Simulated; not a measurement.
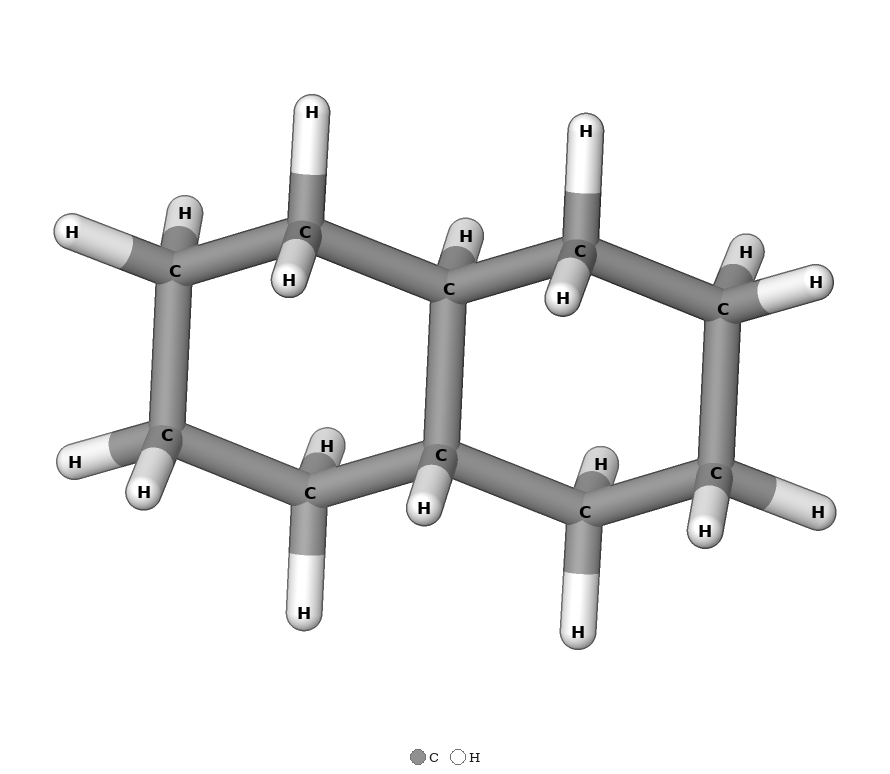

The geometry was computed by an optimisation with PBE-D4/def2-SVP. No frequency run is at hand to confirm it as a minimum. Properties computed with RKS PBE-D4/def2-SVP.

What is the dispersion correction?

−76.2 kJ/mol.

Run time: the run behind this (28 atoms in its input) took 11 s (wall time) on one NVIDIA H100 GPU, with 4 threads of AMD EPYC 7R13. The host and GPU were shared with other jobs. The program was a development build.
